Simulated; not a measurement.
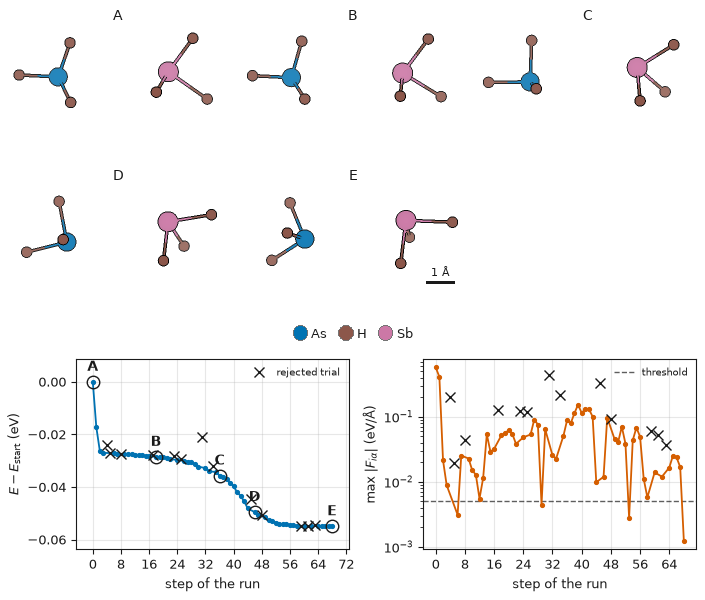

Frames of a relaxation of SbAsH₆, marked on the history of the run. Style: ball-and-stick. Shown face on.

Theory: RKS PBE0-D4/def2-TZVP.

Input
```yaml
crystal:
  periodic: [false, false, false]
  atoms:
    - {symbol: As, position_ang: [-0.348933, -0.725196, -2.183624]}
    - {symbol: H, position_ang: [-0.183755, -0.139715, -3.602287]}
    - {symbol: H, position_ang: [-0.954038, 0.598619, -1.677351]}
    - {symbol: H, position_ang: [1.065952, -0.258908, -1.787943]}
    - {symbol: Sb, position_ang: [0.073998, -0.434328, 1.831599]}
    - {symbol: H, position_ang: [-0.283220, 1.217999, 1.445163]}
    - {symbol: H, position_ang: [1.497341, 0.057839, 2.691194]}
    - {symbol: H, position_ang: [-0.867345, -0.316411, 3.283248]}
basis:
  gaussian: {orbitals: def2-TZVP}
hamiltonian: {xc: pbe0, dispersion: d4}
relax: {f_tol: 0.005, max_steps: 200}
```

Command:
```bash
dft run in.yaml --threads 4 --pin off --events-out ev --progress --plain --max-ram 9574MiB
```

> Describe the path.

After 55 accepted moves (68 points after the start) the energy has fallen by 0.055 eV. The largest force component goes from 0.57 to 0.0012 eV/Å. The line search rejected the trial steps at points 4, 5, 8, 17, 23, 25, 31, 34 and more of the run, counted from 0. The forces were under the threshold at step 6 (counted from 0), but the run went on from there. The largest move after the best rigid fit is that of H8, 1.60 Å. By element the largest moves are H 1.60 Å, Sb 0.89 Å, As 0.67 Å. Some distances before and after: Sb5–H6 1.734 → 1.706 Å, As1–H2 1.544 → 1.521 Å. From step 0 to 18: H6 moves most (0.39 Å), energy −0.029 eV. From step 18 to 36: H atoms move most (0.56 Å), energy −0.007 eV. From step 36 to 46: H atoms move most (0.49 Å), energy −0.014 eV. From step 46 to 68: H atoms move most (0.49 Å), energy −0.005 eV.

Limits of the set-up: the start holds two separate molecules, 3.3 Å apart at their closest, whose relative position is a soft coordinate.

A run of the PBE0-D4/def2-TZVP relaxation behind this (8 atoms in its input) took 1.7 min on 4 threads of Arm Neoverse V1. The host was shared, and the program was a development build.
